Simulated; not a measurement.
# Calculations on C3H11NOSi

## 1. Relaxation

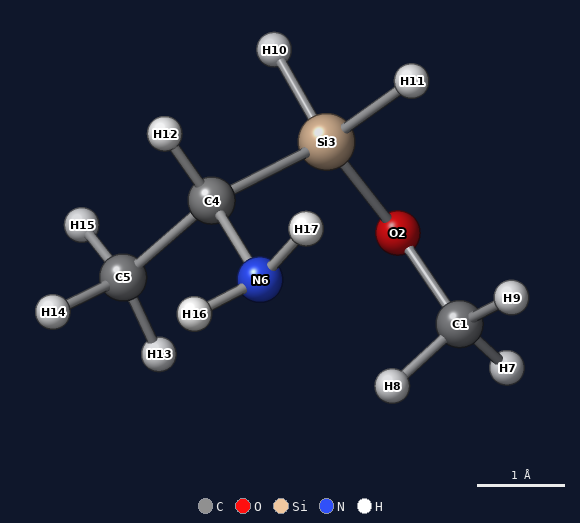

This is the input geometry for a relaxation of C₃H₁₁NOSi. A ball-and-stick model, seen at a tilt.

The run was meant to prepare an end point of a later path (torsion) calculation, from a guessed geometry; whether the relaxed structure still is that end point isn't judged here.

Level of theory: RKS LDA/STO-3G.

Input file:
```yaml
crystal:
  periodic: [false, false, false]
  atoms:
    - { symbol: C, position_ang: [-0.0601, -2.1257, -1.0841] }
    - { symbol: O, position_ang: [0.761, -1.05, -1.5232] }
    - { symbol: Si, position_ang: [1.3704, -0.0137, -0.3928] }
    - { symbol: C, position_ang: [0.1672, 0.9227, 0.6602] }
    - { symbol: C, position_ang: [-0.9255, 1.6736, -0.1967] }
    - { symbol: "N", position_ang: [-0.6229, -0.0027, 1.5591] }
    - { symbol: H, position_ang: [-0.2673, -2.7374, -1.9462] }
    - { symbol: H, position_ang: [-1.0347, -1.6561, -0.7829] }
    - { symbol: H, position_ang: [0.339, -2.6692, -0.2549] }
    - { symbol: H, position_ang: [2.2618, 0.9836, -1.0446] }
    - { symbol: H, position_ang: [2.261, -0.8002, 0.5594] }
    - { symbol: H, position_ang: [0.6548, 1.6387, 1.3059] }
    - { symbol: H, position_ang: [-1.568, 1.0387, -0.8314] }
    - { symbol: H, position_ang: [-1.6491, 2.2482, 0.4776] }
    - { symbol: H, position_ang: [-0.433, 2.3926, -0.8286] }
    - { symbol: H, position_ang: [-1.3135, 0.5313, 2.1168] }
    - { symbol: H, position_ang: [0.0397, -0.3748, 2.2466] }
basis:
  gaussian: { orbitals: STO-3G }
hamiltonian:
  xc: lda
relax:
  f_tol: 0.015
  max_steps: 40
```

Launched with:
```bash
dft run input.yaml --threads 1 --pin off --max-ram 2048MiB --backend cpu --events-out ev --progress --plain --runs-dir out
```

> Predict the outcome.

H8 moves most after the best rigid fit: 0.95 Å. By element the largest moves are H 0.95 Å, C 0.31 Å, N 0.27 Å, O 0.12 Å, Si 0.11 Å. Some distances before and after: O2–Si3 1.650 → 1.713 Å, Si3–H11 1.523 → 1.461 Å, C1–O2 1.423 → 1.470 Å, C1–H9 1.069 → 1.116 Å. Among the angles between lasting bonds that change: C1–O2–Si3 118.5° → 106.2°, O2–Si3–C4 117.8° → 109.5°, H7–C1–H9 113.8° → 107.3°. Among other motions, groups turn about C1–O2 by about 35°. The energy falls by 19.6 kcal/mol in 12 accepted moves (13 points after the start). Largest force component: 3.4 eV/Å at the start, 0.0074 eV/Å at the end. The line search rejected the trial step at point 7 of the run, counted from 0.

History of the run:

| step | E − E(0), kcal/mol | largest force component, eV/Å | note |
| --- | --- | --- | --- |
| 0 | 0.00 | 3.3851 |  |
| 1 | -13.39 | 1.1163 |  |
| 2 | -15.32 | 0.5492 |  |
| 3 | -16.37 | 0.4223 |  |
| 4 | -17.53 | 0.4377 |  |
| 5 | -18.76 | 0.3871 |  |
| 6 | -18.82 | 0.4347 |  |
| 7 | -18.34 | 0.2821 | rejected |
| 8 | -19.45 | 0.1272 |  |
| 9 | -19.50 | 0.1138 |  |
| 10 | -19.55 | 0.0638 |  |
| 11 | -19.57 | 0.0419 |  |
| 12 | -19.58 | 0.0153 |  |
| 13 | -19.58 | 0.0074 |  |

Final geometry:

```xyz
17

C    -0.1207   -1.8988   -0.8809
O     0.7539   -0.9514   -1.5873
Si    1.4748    0.0268   -0.3795
C     0.1188    0.8797    0.6404
C    -0.8732    1.6000   -0.2931
N    -0.6431   -0.2022    1.3790
H    -0.9051   -2.2251   -1.5945
H    -0.5990   -1.4273    0.0355
H     0.4399   -2.8105   -0.5657
H     2.2852    1.0112   -1.0721
H     2.3020   -0.7315    0.5559
H     0.5614    1.6294    1.3348
H    -1.2693    0.8943   -1.0417
H    -1.7221    2.0142    0.2777
H    -0.3766    2.4286   -0.8231
H    -1.4378    0.2878    1.8884
H    -0.0083   -0.5253    2.1663
```

The end point in the same view:

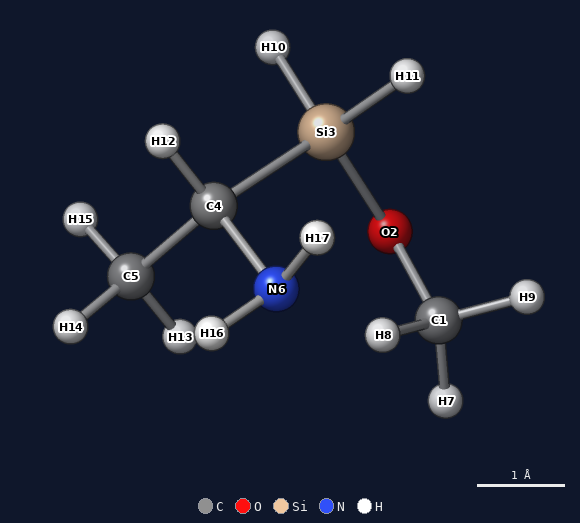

Limits of the set-up: STO-3G is a minimal basis, so the numbers are rough.

## 2. Relaxation

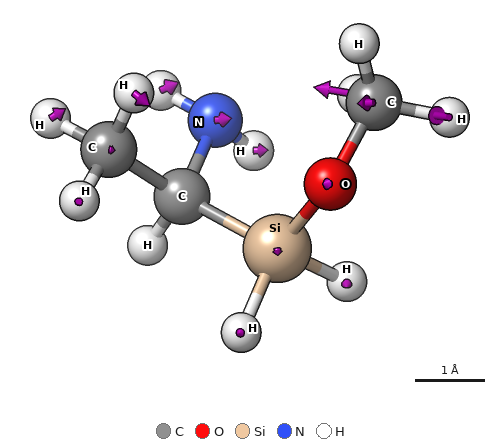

A relaxation of C₃H₁₁NOSi. The starting structure is drawn; purple arrows show the displacements, at their true length. The two geometries are superimposed by the best rigid fit.

A ball-and-stick model, seen at a tilt.

The run was meant to prepare an end point of a later path (torsion) calculation, from a guessed geometry; whether the relaxed structure still is that end point isn't judged here.

Method: RKS LDA/STO-3G.

Input
```yaml
crystal:
  periodic: [false, false, false]
  atoms:
    - { symbol: C, position_ang: [-0.0601, -2.1257, -1.0841] }
    - { symbol: O, position_ang: [0.761, -1.05, -1.5232] }
    - { symbol: Si, position_ang: [1.05926, -0.8972, -3.13899] }
    - { symbol: C, position_ang: [1.90303, -2.30448, -3.99978] }
    - { symbol: C, position_ang: [3.2284, -2.75056, -3.2673] }
    - { symbol: "N", position_ang: [1.03895, -3.54618, -4.01407] }
    - { symbol: H, position_ang: [-0.2673, -2.7374, -1.9462] }
    - { symbol: H, position_ang: [-1.0347, -1.6561, -0.7829] }
    - { symbol: H, position_ang: [0.339, -2.6692, -0.2549] }
    - { symbol: H, position_ang: [1.86425, 0.32789, -3.39437] }
    - { symbol: H, position_ang: [-0.26366, -0.67708, -3.86] }
    - { symbol: H, position_ang: [2.13509, -2.07767, -5.03033] }
    - { symbol: H, position_ang: [3.11491, -3.10607, -2.22832] }
    - { symbol: H, position_ang: [3.73122, -3.61441, -3.82353] }
    - { symbol: H, position_ang: [3.91659, -1.92278, -3.2668] }
    - { symbol: H, position_ang: [1.53685, -4.33263, -4.46872] }
    - { symbol: H, position_ang: [0.24809, -3.34211, -4.63298] }
basis:
  gaussian: { orbitals: STO-3G }
hamiltonian:
  xc: lda
relax:
  f_tol: 0.015
  max_steps: 40
output:
  orbitals: {}
```

Run as
```bash
dft run input.yaml --threads 1 --pin off --max-ram 2048MiB --backend cpu --events-out ev --progress --plain --runs-dir out
```

What did the optimiser do to the structure, and how much energy did it gain?

Answer. The energy falls by 0.937 eV in 9 geometry steps. The largest force component goes from 3 to 0.0093 eV/Å. H7 moves most after the best rigid fit: 0.66 Å. By element the largest moves are H 0.66 Å, C 0.31 Å, N 0.29 Å, O 0.17 Å, Si 0.12 Å. Some distances before and after: O2–Si3 1.650 → 1.713 Å, Si3–H11 1.523 → 1.461 Å, C1–H7 1.077 → 1.136 Å, C1–O2 1.423 → 1.470 Å. Bond angles that change, for instance: C1–O2–Si3 118.5° → 106.2°, O2–Si3–C4 117.8° → 109.4°, O2–C1–H9 114.1° → 107.5°. Among other motions, groups turn about C1–O2 by about 25°.

Limits of the set-up: STO-3G is a minimal basis, so the numbers are rough.

## 3. Path

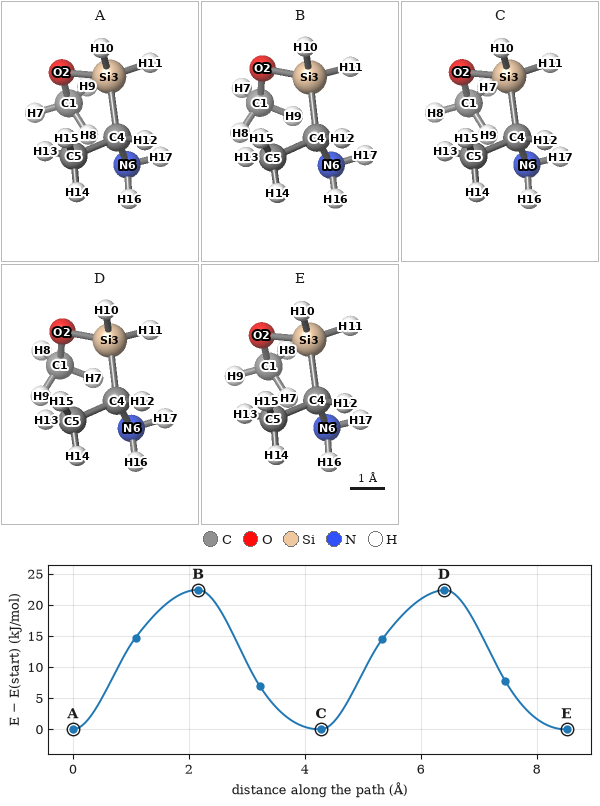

A nudged-elastic-band calculation for C3H11NOSi. Images are numbered from 0 (start) to 8 (end). Frames A to E are images 0, 2, 4, 6, 8. Style: ball-and-stick. Shown from a free direction.

The calculation used RKS LDA/STO-3G. Set-up: 7 movable images; climbing image; force threshold 0.03 eV/Å; iteration limit 51; starting path through a guess of the saddle point.

### Describe the mechanism and the energy profile.

The barrier is about 22.4 kJ/mol in both directions, with image 2 at the top; the ends have the same energy. The profile has 2 maxima (images 2, 6) with a dip at image 4 (0.0 kJ/mol), so the process runs in steps. The path has more than one stage, and so few images may leave a stage unresolved. No bond forms or breaks between the ends. Bond angles that change up to the highest image, for instance: O2–Si3–C4 109.5° → 114.1°, O2–C1–H9 111.3° → 114.9°. The band converged in 10 iterations. The largest component of the band force went from 160 to 0.022 eV/Å. The climbing image converged on the top of the path. Its vibrational analysis gives one imaginary mode (238i cm⁻¹), as a transition state must have.

Limits of the set-up: STO-3G is a minimal basis, so the numbers are rough.

The run took 6.1 min on 1 thread of Arm Neoverse N1, on a shared host, peak memory 0.22 GiB.
